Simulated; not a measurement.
# HfNiB in the AlB2 type: lattice stability ahead of a resistivity run

Question: is the lattice of HfNiB in the AlB2 type stable, and if so, what are its coupling constant and resistivity?

Method: DFT PBEsol, scalar-relativistic, plane waves, PAW; PAW set soft_1.

The structure was built from a prototype and need not be the compound's stable phase.

### Step 1. The structure

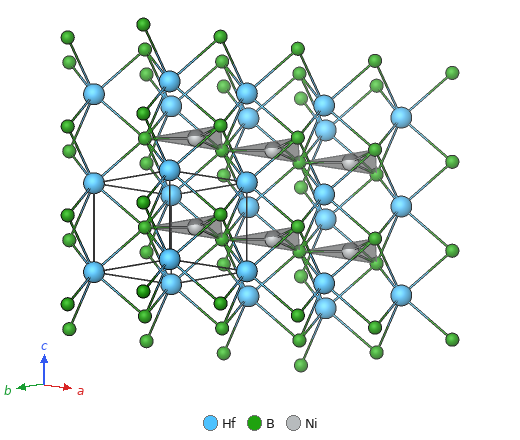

The starting structure, seen from a free direction (hafnium blue, boron green, nickel light grey). 3×1×2 cells are drawn. Some periodic images of atoms are drawn too.

Structure file:

```cif
data_structure
_symmetry_space_group_name_H-M 'P 1'
_symmetry_Int_Tables_number 1
_cell_length_a 3.5403
_cell_length_b 3.5403
_cell_length_c 3.7173
_cell_angle_alpha 90.000
_cell_angle_beta 90.000
_cell_angle_gamma 120.000
_cell_volume 40.35
loop_
_atom_site_label
_atom_site_type_symbol
_atom_site_fract_x
_atom_site_fract_y
_atom_site_fract_z
_atom_site_occupancy
Hf1 Hf 0.00000 0.00000 0.00000 1
B2 B 0.33333 0.66667 0.50000 1
Ni3 Ni 0.66667 0.33333 0.50000 1
```

### Step 2. Rough relaxation

Large forces or a large pressure at the start call for a first relaxation with loose thresholds.

input.yaml

```yaml
crystal:
  lattice:
    - [3.54032, 0.0, 0.0]
    - [-1.77016, 3.06601, 0.0]
    - [0.0, 0.0, 3.71734]
  atoms:
    - { symbol: Hf, position: [0.0, 0.0, 0.0] }
    - { symbol: B, position: [0.33333333, 0.66666667, 0.5] }
    - { symbol: Ni, position: [0.66666667, 0.33333333, 0.5] }
kpoints:
  mp_grid: { grid: [6, 6, 6] }
hamiltonian:
  xc: pbesol
  pseudopotentials: { kind: paw, paw: { folder: soft_1 }, xc_functional: pbe }
scf:
  occupations: { method: gaussian, width: 0.1 }
output:
  forces: true
  stress: true
  eigenvalues: true
relax:
  adjacent_minimum: "off"
  f_tol: 0.05
  max_steps: 80
  cell: { stress_tol: 0.5 }
```

Command:

```console
> dft run input.yaml --threads 4 --pin off --max-ram 12288MiB --backend cpu --events-out ev --progress --plain --runs-dir out
```

Numbers of over 12 decimals in the logs are rounded to 6 here.

The program printed:

```text
The last accepted step is kept in <dir> (removed where the run ends without a failure and the disk answers)
Engine: dft, aarch64-unknown-linux-gnu
Pseudopotentials: kind: paw
Pseudopotential: Hf, paw, valence charge 26, recommended cutoff 420 eV (normal), soft_1/Hf.paw
Pseudopotential: B, paw, valence charge 3, recommended cutoff 420 eV (normal), soft_1/B.paw
Pseudopotential: Ni, paw, valence charge 18, recommended cutoff 420 eV (normal), soft_1/Ni.paw
Functional definition: PBEsol
  exchange = pbesol_x
  correlation = pbesol_c
Crystal: 3 atoms, lattice volume = 40.350 Å³
Basis set: ecut = 420 eV, 787 PW (Γ), exchange–correlation on 48×48×50 points (8 copies of the dense FFT grid, shifted against one another)
Bands: 29, of which v1, the nominal top of the filled ones, is band 24 counted from 1 (23 counted from 0)
Symmetry: 12 space group operations
Space group: P-6m2 (ITA 187), of the structure as read, at distance tolerance 3.4e-5 Å
k-points: 28 of 216 (time reversal used)
Non-local potential: Hf, projectors of the file, l = 0: 3, l = 1: 2, l = 2: 2, l = 3: 3
Non-local potential: B, projectors of the file, l = 0: 2, l = 1: 2, l = 2: 1
Non-local potential: Ni, projectors of the file, l = 0: 3, l = 1: 2, l = 2: 3, l = 3: 1
PAW form: soft (Blöchl's): semilocal exchange-correlation on the pseudo side does not see the compensation charge
PAW frozen core: Hf, regenerated for the run's functional, and the local potential with it (the file was generated under x = pbe(κ = 0.804, μ = 0.219515), c = pbe(β = 0.066725))
PAW frozen core: B, regenerated for the run's functional, and the local potential with it (the file was generated under x = pbe(κ = 0.804, μ = 0.219515), c = pbe(β = 0.066725))
PAW frozen core: Ni, regenerated for the run's functional, and the local potential with it (the file was generated under x = pbe(κ = 0.804, μ = 0.219515), c = pbe(β = 0.066725))
PAW one-centre angular grid: Hf, 590 points (default); XC on 64 Gauss nodes
PAW one-centre angular grid: B, 110 points (default); XC on 64 Gauss nodes
PAW one-centre angular grid: Ni, 590 points (default); XC on 64 Gauss nodes
Initial density: superposition of atomic densities (chi_scale 0.1, normalization cell, long waves kept (reshape's long-wave potential 0.00 eV rms))
Initial wavefunctions: pseudopotential atomic-orbital guess
Functional: x = pbesol(κ = 0.804, μ = 0.123457), c = pbesol(β = 0.046)
SCF iter   1: F=—  HF=-21559.285559 eV  |F-HF|=—  |Δ(HF+E_count)|=         —  Δρ=2.31e-1  dr2=1.45e1  ethr=3.10e-3  ⟨swp⟩=5.4  Hψ=2894  notcnv=0
preconditioner: auto → Kerker (q_TF=auto, 2.799 Å⁻¹)  [metal: Δε(μ)=0.065 eV  Ē_g=14.539 eV  σ=0.100 eV  W_gap=0.33  n_scr=20 (ndim 8)  ℏωp=35.6 eV  f_vac=0.000  D(μ)=3.20/eV (n_scr^D=28)]
SCF iter   2: F=—  HF=-21558.053604 eV  |F-HF|=—  |Δ(HF+E_count)|=    1.23e0  Δρ=7.79e-2  dr2=1.91e0  ethr=3.10e-3  ⟨swp⟩=2.4  Hψ=1352  notcnv=0  defer=22
SCF iter   3: F=—  HF=-21557.817298 eV  |F-HF|=—  |Δ(HF+E_count)|=   2.36e-1  Δρ=1.22e-2  dr2=7.26e-2  ethr=3.10e-3  ⟨swp⟩=2.0  Hψ=1085  notcnv=0  defer=22
SCF iter   4: F=—  HF=-21557.814886 eV  |F-HF|=—  |Δ(HF+E_count)|=   2.41e-3  Δρ=5.66e-3  dr2=1.14e-2  ethr=1.54e-4  ⟨swp⟩=2.1  Hψ=1261  notcnv=0  defer=24
SCF iter   5: F=—  HF=-21557.816617 eV  |F-HF|=—  |Δ(HF+E_count)|=   1.73e-3  Δρ=3.01e-3  dr2=3.85e-3  ethr=2.42e-5  ⟨swp⟩=2.0  Hψ=1132  notcnv=0  defer=24
SCF iter   6: F=—  HF=-21557.813037 eV  |F-HF|=—  |Δ(HF+E_count)|=   3.58e-3  Δρ=7.18e-4  dr2=4.17e-4  ethr=8.20e-6  ⟨swp⟩=2.2  Hψ=1296  notcnv=0  defer=24
SCF iter   7: F=—  HF=-21557.813089 eV  |F-HF|=—  |Δ(HF+E_count)|=   5.29e-5  Δρ=2.32e-4  dr2=2.70e-5  ethr=8.86e-7  ⟨swp⟩=2.1  Hψ=1210  notcnv=0  defer=24
SCF iter   8: F=—  HF=-21557.813154 eV  |F-HF|=—  |Δ(HF+E_count)|=   6.43e-5  Δρ=8.42e-5  dr2=3.39e-6  ethr=5.75e-8  ⟨swp⟩=2.4  Hψ=1397  notcnv=0  defer=24
SCF iter   9: F=—  HF=-21557.813153 eV  |F-HF|=—  |Δ(HF+E_count)|=   3.31e-7  Δρ=2.47e-5  dr2=2.33e-7  ethr=7.21e-9  ⟨swp⟩=2.1  Hψ=1138  notcnv=0  defer=24
SCF iter  10: F=-21557.813153 eV  HF=-21557.813153 eV  |F-HF|=3.91e-9  |Δ(HF+E_count)|=   2.73e-8  Δρ=4.75e-6  dr2=7.87e-9  ethr=2.13e-10  ⟨swp⟩=9.3  Hψ=4096  notcnv=0
SCF 1 converged in 10 iterations: F = -21557.813153 eV  dr2 = 7.87e-9
  greatest PAW one-centre occupation: 1.000 electrons in one spin orbital (limit 2), on the Ni atom at site 2 (counted from 0), in its partial waves of l = 1
relax step   1: F+E_penalty+E_count = -21557.81315335 eV  Δ(F+E_penalty+E_count) = +0.000e0 eV  max|allowed force component| = 1.850e-17 eV/Å  Δτ_max = 0.0000 Å  P = -14.691 GPa  Ω = 40.350 Å³  (10 SCF iters, dr2 threshold 1.00e-7 eV, accepted)
Crystal: 3 atoms, lattice volume = 36.965 Å³
Basis set: ecut = 420 eV, 725 PW (Γ), exchange–correlation on 48×48×50 points (8 copies of the dense FFT grid, shifted against one another)
Initial density: handed on by an earlier stage of this run
Initial wavefunctions: those handed on with the density
iter 1 solved again at ethr=7.24e-4 eV; its pass at ethr=3.10e-3 eV (dr2=3.40e-1 eV) is discarded
SCF iter   1: F=—  HF=-21558.020340 eV  |F-HF|=—  |Δ(HF+E_count)|=         —  Δρ=3.40e-2  dr2=3.40e-1  ethr=7.24e-4  ⟨swp⟩=1.0  Hψ=4836  notcnv=0
preconditioner: auto → Kerker (q_TF=auto, 2.840 Å⁻¹)  [metal: Δε(μ)=0.029 eV  Ē_g=14.722 eV  σ=0.100 eV  W_gap=0.16  n_scr=20 (ndim 8)  ℏωp=37.2 eV  f_vac=0.000  D(μ)=4.51/eV (n_scr^D=70)]
SCF iter   2: F=—  HF=-21557.989726 eV  |F-HF|=—  |Δ(HF+E_count)|=   3.06e-2  Δρ=1.14e-2  dr2=5.34e-2  ethr=7.23e-4  ⟨swp⟩=2.0  Hψ=1190  notcnv=0
SCF iter   3: F=—  HF=-21557.981266 eV  |F-HF|=—  |Δ(HF+E_count)|=   8.46e-3  Δρ=3.27e-3  dr2=5.43e-3  ethr=1.14e-4  ⟨swp⟩=1.9  Hψ=1131  notcnv=0
SCF iter   4: F=—  HF=-21557.980883 eV  |F-HF|=—  |Δ(HF+E_count)|=   3.84e-4  Δρ=1.42e-3  dr2=4.70e-4  ethr=1.16e-5  ⟨swp⟩=2.1  Hψ=1299  notcnv=0
SCF iter   5: F=—  HF=-21557.980920 eV  |F-HF|=—  |Δ(HF+E_count)|=   3.74e-5  Δρ=4.29e-4  dr2=4.66e-5  ethr=1.00e-6  ⟨swp⟩=2.1  Hψ=1434  notcnv=0
SCF iter   6: F=—  HF=-21557.980797 eV  |F-HF|=—  |Δ(HF+E_count)|=   1.23e-4  Δρ=1.93e-4  dr2=1.25e-5  ethr=9.91e-8  ⟨swp⟩=3.0  Hψ=1561  notcnv=0
SCF iter   7: F=—  HF=-21557.980797 eV  |F-HF|=—  |Δ(HF+E_count)|=   3.06e-7  Δρ=5.81e-5  dr2=1.15e-6  ethr=2.67e-8  ⟨swp⟩=2.0  Hψ=1243  notcnv=0
SCF iter   8: F=—  HF=-21557.980797 eV  |F-HF|=—  |Δ(HF+E_count)|=   2.52e-7  Δρ=3.10e-5  dr2=3.62e-7  ethr=6.38e-10  ⟨swp⟩=8.2  Hψ=4351  notcnv=0
SCF iter   9: F=-21557.980797 eV  HF=-21557.980797 eV  |F-HF|=3.24e-8  |Δ(HF+E_count)|=   5.93e-8  Δρ=8.41e-6  dr2=2.62e-8  ethr=6.38e-10  ⟨swp⟩=5.8  Hψ=3638  notcnv=0
SCF 2 converged in 9 iterations: F = -21557.980797 eV  dr2 = 2.62e-8
relax step   2: F+E_penalty+E_count = -21557.98079702 eV  Δ(F+E_penalty+E_count) = -1.676e-1 eV  max|allowed force component| = 3.585e-17 eV/Å  Δτ_max = 0.0000 Å  P = +0.390 GPa  Ω = 36.965 Å³  energy of the carried Pulay correction = +1.852e-3 eV  (9 SCF iters, dr2 threshold 3.00e-7 eV, accepted)
Crystal: 3 atoms, lattice volume = 37.025 Å³
iter 1 solved again at ethr=6.13e-7 eV; its pass at ethr=3.10e-3 eV (dr2=2.88e-4 eV) is discarded
SCF iter   1: F=—  HF=-21557.980932 eV  |F-HF|=—  |Δ(HF+E_count)|=         —  Δρ=9.59e-4  dr2=2.70e-4  ethr=6.13e-7  ⟨swp⟩=2.0  Hψ=3825  notcnv=0
preconditioner: auto → Kerker (q_TF=auto, 2.839 Å⁻¹)  [metal: Δε(μ)=0.060 eV  Ē_g=14.764 eV  σ=0.100 eV  W_gap=0.32  n_scr=20 (ndim 8)  ℏωp=37.1 eV  f_vac=0.000  D(μ)=4.34/eV (n_scr^D=70)]
SCF iter   2: F=—  HF=-21557.980908 eV  |F-HF|=—  |Δ(HF+E_count)|=   2.43e-5  Δρ=3.40e-4  dr2=4.42e-5  ethr=5.74e-7  ⟨swp⟩=1.0  Hψ=813  notcnv=0
SCF iter   3: F=—  HF=-21557.980903 eV  |F-HF|=—  |Δ(HF+E_count)|=   4.90e-6  Δρ=6.33e-5  dr2=1.59e-6  ethr=9.39e-8  ⟨swp⟩=2.1  Hψ=1063  notcnv=0
iter 4 did not close the SCF: its close was put off for the readings that it lacked (scf_convergence_deferred on its scf_iter line)
SCF iter   4: F=-21557.980903 eV  HF=-21557.980903 eV  |F-HF|=7.78e-8  |Δ(HF+E_count)|=   1.74e-8  Δρ=1.38e-5  dr2=7.29e-8  ethr=3.39e-9  ⟨swp⟩=2.0  Hψ=1468  notcnv=0
iter 5 did not close the SCF: its close was put off for the readings that it lacked (scf_convergence_deferred on its scf_iter line)
SCF iter   5: F=-21557.980903 eV  HF=-21557.980903 eV  |F-HF|=8.75e-8  |Δ(HF+E_count)|=   3.01e-8  Δρ=1.49e-5  dr2=4.71e-8  ethr=1.55e-10  ⟨swp⟩=2.8  Hψ=1508  notcnv=0
SCF iter   6: F=-21557.980903 eV  HF=-21557.980903 eV  |F-HF|=5.57e-9  |Δ(HF+E_count)|=   1.77e-8  Δρ=3.10e-6  dr2=3.27e-9  ethr=1.00e-10  ⟨swp⟩=3.9  Hψ=3470  notcnv=0
SCF 3 converged in 6 iterations: F = -21557.980903 eV  dr2 = 3.27e-9
relax step   3: F+E_penalty+E_count = -21557.98090294 eV  Δ(F+E_penalty+E_count) = -1.059e-4 eV  max|allowed force component| = 1.542e-16 eV/Å  Δτ_max = 0.0000 Å  P = +0.028 GPa  Ω = 37.025 Å³  energy of the carried Pulay correction = +1.818e-3 eV  (6 SCF iters, dr2 threshold 3.00e-7 eV, accepted)
Basis set: ecut = 420 eV, 725 PW (Γ), exchange–correlation on 48×48×48 points (8 copies of the dense FFT grid, shifted against one another)
Initial wavefunctions: pseudopotential atomic-orbital guess (no wavefunctions were taken with the density)
iter 1 solved again at ethr=8.20e-9 eV; its pass at ethr=3.10e-3 eV (dr2=3.86e-6 eV) is discarded
SCF iter   1: F=—  HF=-21557.979375 eV  |F-HF|=—  |Δ(HF+E_count)|=         —  Δρ=1.27e-4  dr2=1.08e-6  ethr=8.20e-9  ⟨swp⟩=4.8  Hψ=6059  notcnv=0
preconditioner: auto → Kerker (q_TF=auto, 2.839 Å⁻¹)  [metal: Δε(μ)=0.061 eV  Ē_g=14.764 eV  σ=0.100 eV  W_gap=0.33  n_scr=20 (ndim 8)  ℏωp=37.1 eV  f_vac=0.000  D(μ)=4.33/eV (n_scr^D=70)]
SCF iter   2: F=—  HF=-21557.979351 eV  |F-HF|=—  |Δ(HF+E_count)|=   2.46e-5  Δρ=1.22e-4  dr2=2.64e-6  ethr=2.30e-9  ⟨swp⟩=3.0  Hψ=1631  notcnv=0
SCF iter   3: F=—  HF=-21557.979350 eV  |F-HF|=—  |Δ(HF+E_count)|=   2.02e-7  Δρ=6.21e-5  dr2=7.41e-7  ethr=2.30e-9  ⟨swp⟩=2.0  Hψ=1239  notcnv=0
SCF iter   4: F=—  HF=-21557.979350 eV  |F-HF|=—  |Δ(HF+E_count)|=   1.80e-7  Δρ=2.07e-5  dr2=8.89e-8  ethr=1.58e-9  ⟨swp⟩=2.0  Hψ=1209  notcnv=0
SCF iter   5: F=—  HF=-21557.979350 eV  |F-HF|=—  |Δ(HF+E_count)|=   1.32e-8  Δρ=4.63e-6  dr2=6.49e-9  ethr=1.89e-10  ⟨swp⟩=3.0  Hψ=1539  notcnv=0
SCF iter   6: F=-21557.979350 eV  HF=-21557.979350 eV  |F-HF|=1.55e-9  |Δ(HF+E_count)|=   1.02e-9  Δρ=1.84e-6  dr2=1.08e-9  ethr=6.38e-12  ⟨swp⟩=5.2  Hψ=3292  notcnv=0
SCF 4 converged in 6 iterations: F = -21557.979350 eV  dr2 = 1.08e-9
relax step   4: F+E_penalty+E_count = -21557.97935031 eV  Δ(F+E_penalty+E_count) = +1.553e-3 eV  max|allowed force component| = 1.203e-16 eV/Å  Δτ_max = 0.0000 Å  P = +0.005 GPa  Ω = 37.025 Å³  stress off target by 2.03e-1 GPa  SCF on the basis re-selected at this cell (its energy is not comparable with the rows above)  (6 SCF iters)
basis re-selected at this cell: Δ(F+E_penalty+E_count) = +1.553e-3 eV, ΔP = -0.024 GPa vs the last step (what re-selecting the basis moved, of the pressure what is left beyond the Pulay correction that the steps carried, after the strain that the cell walked since its last selection, with what the two solves' SCF thresholds leave and, on support functions, any second-order correction that the steps lacked; it is no measure of the basis error at this ecutwfc). The dense FFT grid was sized anew with the basis: this SCF ran on 24×24×24 points, the steps before it on 24×24×25, so part of this shift can come from that change (see relax.cell in the input reference). [rest of the remark cut]
SCF converged after 6 iterations
Free energy (F): -21557.979350 eV
Harris-Foulkes:  -21557.979350 eV  (|F-HF|=1.55e-9)
Internal energy: -21557.957682 eV  (E = F + TS)
E sigma→0 (E₀):  -21557.968516 eV
Entropy (-TS):   -0.021668 eV (-7.223 meV/atom)
Fermi energy:    18.053935 eV
--- Per-component energies (eV) ---
  E_band       = -267.685472
  E_kinetic    = 797.716595
  E_local      = -9348.415847  (includes V_loc(G=0)·N_el)
  E_nonlocal   = -42.065141
  E_hartree    = 4711.984091
  E_xc         = -410.538108
  E_vxc        = -440.133267  (∫ρ·V_xc dr)
  E_paw        = -9271.666337  (= ΣΔE_a)
  E_vpaw       = -658.755788  (= ΣTr[D̂ρ^β])
  E_aug_tail   = 0.000977  (compensation charges beyond the density's cutoff)
  E_ewald      = -7996.436969
  E_core_change = 1.463056  (= ΣΔE_core)
  E_smearing   = -0.021668  (= −TS)
  E_closure    = 0.000000  (closes the sum)
  Σ components = -21557.979350   (vs F -21557.979350, Δ=0.00e0)
--- Forces (eV/Å), atoms counted from 1 ---
  atom   1  Hf     0.00000000     0.00000000     0.00000000
  atom   2  B      0.00000000    -0.00000000     0.00000000
  atom   3  Ni    -0.00000000    -0.00000000     0.00000000
  max |Σ_I F_I| component: 9.60e-17 eV/Å
--- Stress (GPa, compression-positive) ---
        0.108013       0.000000       0.000000
        0.000000       0.108013       0.000000
        0.000000       0.000000      -0.202513
  P = ⅓ Tr σ = 0.0045 GPa (0.045 kbar)
--- Band table (eV; the first three rows and the last of 28) ---
  k-point 0: bands = [... 20 lower, 15.6939, 18.3435, 18.3435, 18.4553, 18.6109, 21.9969, 21.9969, 23.9466, ... 1 higher]
  k-point 1: bands = [... 20 lower, 15.6236, 17.2564, 18.6240, 18.6240, 19.6022, 21.5720, 21.5720, 24.1544, ... 1 higher]
  k-point 2: bands = [... 20 lower, 15.3743, 16.4503, 19.5099, 19.5099, 20.8564, 21.0795, 21.0795, 23.1254, ... 1 higher]
  k-point 27: bands = [... 20 lower, 16.1174, 16.1582, 16.2031, 17.3175, 17.3954, 22.6711, 23.9502, 24.5516, ... 1 higher]
--- Relaxed structure (3 steps of the walk, 3 accepted, 1 SCFs on fresh bases) ---
  F+E_penalty+E_count = -21557.97935031 eV   max|allowed force component| = 1.203e-16 eV/Å   (the final SCF, on the basis selected at the relaxed cell)
  cell:  # Å, volume = 37.0251 Å³
    - [3.478611, 0, 0.0]
    - [-1.739305, 3.012565, 0.0]
    - [0.0, 0.0, 3.533088]
  atoms:
    - { symbol: Hf, position: [0, 0, 0.0] }
    - { symbol: B, position: [0.333333, 0.666667, 0.5] }
    - { symbol: Ni, position: [0.666667, 0.333333, 0.5] }
```

The job ended after 4.4 s (4 threads of Arm Neoverse V2, shared host; peak memory 0.39 GiB).

This run has no spin polarisation, although Ni can carry a moment.

Relaxation path:

```
step  energy less that of the first step (eV)  largest force component (eV/Å)  pressure (GPa)  volume (Å³)
   1                                   0.0000                          0.0000          -14.69        40.35
   2                                  -0.1676                          0.0000            0.39        36.97
   3                                  -0.1678                          0.0000            0.03        37.03
  4*                                  -0.1662                          0.0000            0.00        37.03
```

Relaxation steps marked * repeat the geometry before them on a plane-wave basis chosen anew for their cell, so energy and pressure can jump there.

The run keeps the 12 symmetry operations that it works with, so distortions that break them were not tested.

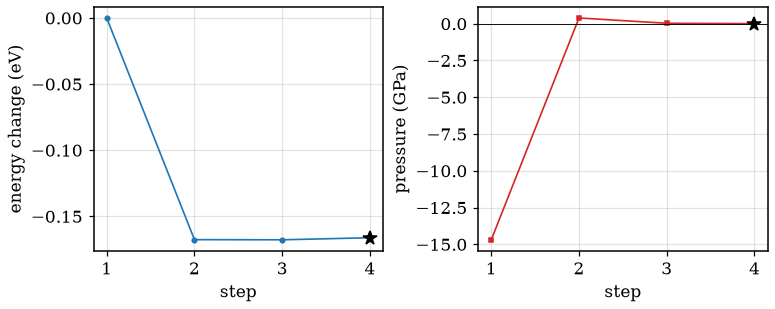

Energy and pressure along the relaxation. Stars mark steps on a basis chosen anew.

```
conventional cell, symmetrised  before  after  change
                         a (Å)   3.540  3.479  -1.7 %
                         b (Å)   3.540  3.479  -1.7 %
                         c (Å)   3.717  3.533  -5.0 %
              volume (Å³/atom)   13.45  12.34  -8.2 %
```

The relaxed structure:

```cif
data_structure
_symmetry_space_group_name_H-M 'P 1'
_symmetry_Int_Tables_number 1
_cell_length_a 3.4786
_cell_length_b 3.4786
_cell_length_c 3.5331
_cell_angle_alpha 90.000
_cell_angle_beta 90.000
_cell_angle_gamma 120.000
_cell_volume 37.03
loop_
_atom_site_label
_atom_site_type_symbol
_atom_site_fract_x
_atom_site_fract_y
_atom_site_fract_z
_atom_site_occupancy
Hf1 Hf 0.00000 0.00000 0.00000 1
B2 B 0.33333 0.66667 0.50000 1
Ni3 Ni 0.66667 0.33333 0.50000 1
```

This step gave:

- pressure: 0.004504 GPa
- volume per atom: 12.34 Å³/atom
- metallic on mesh: yes
- gap on the k-mesh: 0 eV

The largest force is now zero by symmetry and the largest stress component 0.20 GPa.

### Step 3. Relaxing cell and atoms

The structure is brought to rest under this functional.

input.yaml, the sections that differ from step 2:

```yaml
crystal:
  lattice:
    - [3.4786106905, 0.0, 0.0]
    - [-1.7393053453, 3.0125652279, 0.0]
    - [0.0, 0.0, 3.5330884127]
  atoms:
    - { symbol: Hf, position: [0.0, 0.0, 0.0] }
    - { symbol: B, position: [0.3333333333, 0.6666666667, 0.5] }
    - { symbol: Ni, position: [0.6666666667, 0.3333333333, 0.5] }
kpoints:
  mp_grid: { grid: [9, 9, 8] }
relax:
  adjacent_minimum: "off"
  f_tol: 0.005
  max_steps: 80
  cell: { stress_tol: 0.05 }
# hamiltonian, scf, output: as in step 2
```

The program printed:

```text
[the first part of the log is left out]
  E_paw        = -9272.249963  (= ΣΔE_a)
  E_vpaw       = -659.992846  (= ΣTr[D̂ρ^β])
  E_aug_tail   = 0.000999  (compensation charges beyond the density's cutoff)
  E_ewald      = -8004.382601
  E_core_change = 1.463056  (= ΣΔE_core)
  E_smearing   = -0.010643  (= −TS)
  E_closure    = 0.000000  (closes the sum)
  Σ components = -21558.030943   (vs F -21558.030943, Δ=0.00e0)
[...]
--- Stress (GPa, compression-positive) ---
        0.004724       0.000000       0.000000
        0.000000       0.004724       0.000000
        0.000000       0.000000       0.009783
  P = ⅓ Tr σ = 0.0064 GPa (0.064 kbar)
--- Band table (eV; the first three rows and the last of 60) ---
[...]
--- Relaxed structure (8 steps of the walk, 7 accepted, 2 SCFs on fresh bases) ---
[...]
cell:  # Å, volume = 36.4441 Å³
    - [3.642378, 3.0226655901095814e-11, 0]
    - [-1.821189, 3.154392, 0]
    - [0, 0, 3.171954]
  atoms:
    - { symbol: Hf, position: [0, 0, 0] }
    - { symbol: B, position: [0.333333, 0.666667, 0.5] }
    - { symbol: Ni, position: [0.666667, 0.333333, 0.5] }
```

Wall time 20 s (4 threads); peak memory 0.44 GiB; 72 s of CPU time.

Relaxation path:

```
step  energy less that of the first step (eV)  largest force component (eV/Å)  pressure (GPa)  volume (Å³)
   1                                   0.0000                          0.0000            0.05        37.03
   2                                  -0.0031                          0.0000            0.92        36.84
   3                                  -0.0327                          0.0000            0.88        36.60
   4                                  -0.0461                          0.0000            0.27        36.37
   5                                  -0.0417                          0.0000           -0.29        36.60
   6                                  -0.0465                          0.0000            0.01        36.43
   7                                  -0.0476                          0.0000            0.09        36.43
   8                                  -0.0476                          0.0000           -0.09        36.46
   9                                  -0.0476                          0.0000            0.01        36.44
  10                                  -0.0476                          0.0000            0.01        36.44
```

The log counts 2 steps on a newly chosen plane-wave basis, not all of them marked here; energy and pressure can jump at such steps. Relaxation step 5 was tried and not accepted.

```
conventional cell, symmetrised  before  after   change
                         a (Å)   3.479  3.642   +4.7 %
                         b (Å)   3.479  3.642   +4.7 %
                         c (Å)   3.533  3.172  -10.2 %
              volume (Å³/atom)   12.34  12.15   -1.6 %
```

The relaxed structure:

```
Hf B Ni
1.0
     3.64238    0.00000    0.00000
    -1.82119    3.15439    0.00000
     0.00000    0.00000    3.17195
Hf B Ni
1 1 1
Direct
  0.00000 0.00000 0.00000
  0.33333 0.66667 0.50000
  0.66667 0.33333 0.50000
```

Numbers from this step:

| Property | Result |
| --- | --- |
| pressure | 0.006410 GPa |
| volume per atom | 12.15 Å³/atom |

The largest force is now zero by symmetry and the largest stress component 0.0098 GPa.

[end of part 1 of 3]

[Logs are printed without paths, hosts, clocks, repeated set-up lines and the standing remarks that a program may print on its own settings, such as how far it seeks lower states.]

[Hosts, paths, dates, database ids (printed as entryN), source tags and the programs' standing remarks are cut or masked in the printed files.]
